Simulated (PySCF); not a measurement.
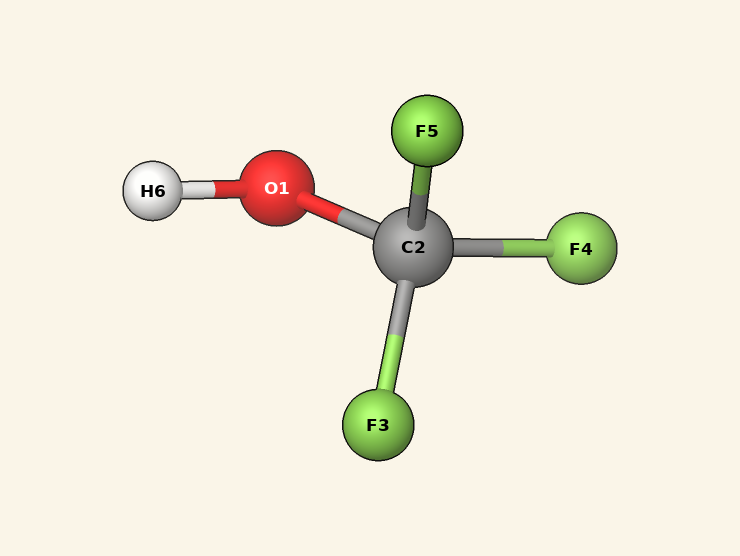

Computed geometry: PBE0-D3(BJ)/def2-SVP optimisation. No frequency run is at hand to confirm it as a minimum. Method: delta-SCF UKS SCAN, pcX-2 on the ionised atom, pcseg-1 elsewhere, spin-free X2C (PySCF 2.14.0).

Give the core-electron binding energies (to vacuum) of O1 1s, C2 1s, F3 1s.

```json
{"atom": "O1", "level": "1s", "binding energy (eV)": "541.3"}
{"atom": "C2", "level": "1s", "binding energy (eV)": "300.4"}
{"atom": "F3", "level": "1s", "binding energy (eV)": "694.6"}
```

The PySCF run behind this (6 atoms in its input) needed 15 s of wall time on one thread of Arm Neoverse N1, with a peak memory of 0.42 GiB. The host was shared with other jobs.
